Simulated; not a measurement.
# Electron bands of MoSi₂As₄ monolayer

MoSi₂As₄ monolayer, a = 3.559 Å in the plane. The plot shows bands taken from a PBE calculation by the program (a plane-wave cutoff of 420 eV and 18 × 18 × 1 k-points). Zero is the top of the valence band.

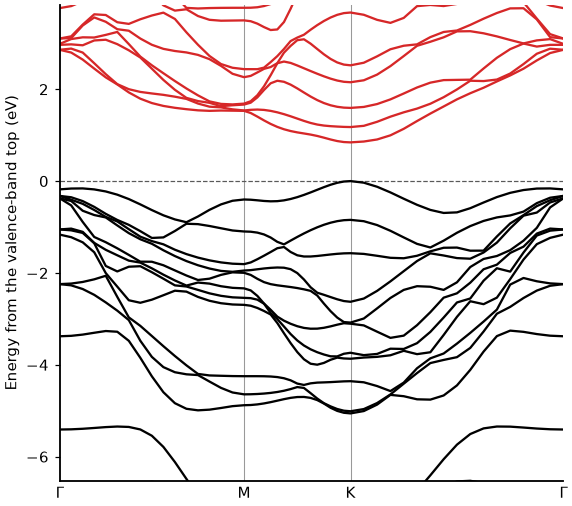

Both band edges lie at K on this path. The smallest gap on the path, 0.84 eV, is a vertical one to within 0.01 eV. The top valence bands (11 of them) reach down to −5.1 eV. Gaps from PBE tend to fall short of measured ones, often by a third or more. Spin–orbit coupling isn't included.

| point | highest filled (eV) | lowest empty (eV) | difference (eV) |
| --- | --- | --- | --- |
| Γ | −0.18 | 2.86 | 3.04 |
| M | −0.40 | 1.53 | 1.93 |
| K | 0.00 | 0.84 | 0.84 |

Measured cost: 27 s on 4 threads of Arm Neoverse V2, shared host (SCF, bands and DOS, PBE-D3(BJ), Si2MoAs4, 7 atoms, k-mesh 18×18×1, cutoff 420 eV).
